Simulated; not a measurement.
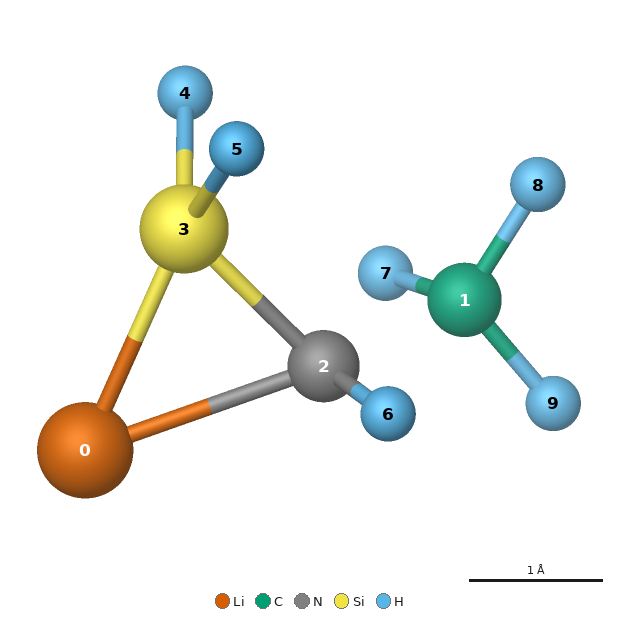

The structure as it stands in the input. Atoms are numbered from 0, in the order of the input.

The calculation was set up as follows.

```yaml
crystal:
  periodic: [false, false, false]
  atoms:
    - {symbol: Li, position_ang: [-1.101625, 0.510946, 1.934275]}
    - {symbol: C, position_ang: [0.032547, -1.051580, -0.756240]}
    - {symbol: N, position_ang: [0.212943, -0.097476, 0.680268]}
    - {symbol: Si, position_ang: [-0.165550, 1.386413, 0.529246]}
    - {symbol: H, position_ang: [-0.836343, 1.530329, -0.714026]}
    - {symbol: H, position_ang: [1.020471, 2.161870, 0.437484]}
    - {symbol: H, position_ang: [1.124021, -0.196455, 1.111159]}
    - {symbol: H, position_ang: [-0.989591, -1.010583, -1.034004]}
    - {symbol: H, position_ang: [0.611101, -0.706897, -1.574817]}
    - {symbol: H, position_ang: [0.287143, -2.060444, -0.553819]}
basis:
  gaussian: {orbitals: def2-SVP}
hamiltonian: {xc: pbe, dispersion: d4}
relax: {f_tol: 0.03, max_steps: 250}
```

It was started with:

```sh
dft run in.yaml --threads 2 --pin off --events-out ev --progress --plain --max-ram 4352MiB
```

What the program printed (its end):

```
mean field -10694.28701208 eV, -393.0077988458 hartree, gradient 2.3e-5 eV, S^2 0.000000; 1 other end points of the search recorded, 0 dependent functions left out
the calculation of the forces begins
reference -10694.28707789 eV, -393.0078012643 hartree; 18, 18 occupied and 67, 67 virtual orbitals, 1010 factors
Total energy: -10694.47513393 eV, -393.0147121963 hartree
Atom 0 at    -1.113942     0.096171     2.075980 Å, force     0.002093     0.002691     0.006249 eV/Å
Atom 1 at     0.055052    -1.005249    -0.621341 Å, force    -0.003321    -0.023306    -0.023220 eV/Å
Atom 2 at     0.110889    -0.235141     0.627124 Å, force    -0.014836     0.028860     0.000616 eV/Å
Atom 3 at    -0.206631     1.673027     0.551830 Å, force     0.003174     0.012937     0.027650 eV/Å
Atom 4 at    -0.927296     1.714255    -0.798878 Å, force    -0.015185    -0.014768    -0.014138 eV/Å
Atom 5 at     1.154145     2.212554     0.100442 Å, force     0.011410    -0.003170     0.010439 eV/Å
Atom 6 at     1.056105    -0.342673     1.029176 Å, force     0.006857     0.007056     0.006491 eV/Å
Atom 7 at    -0.950803    -0.897597    -1.077141 Å, force     0.009497    -0.003115     0.003570 eV/Å
Atom 8 at     0.790997    -0.657507    -1.382335 Å, force     0.004375    -0.015528    -0.010649 eV/Å
Atom 9 at     0.226601    -2.091719    -0.445330 Å, force    -0.004064     0.008342    -0.007009 eV/Å
Dipole moment:    -0.248109    -0.889561     0.582751 e Å
```

Cost: the run behind this (10 atoms in its input) took 14 s on 2 threads of Arm Neoverse V2. The host was shared, and the program was a development build.
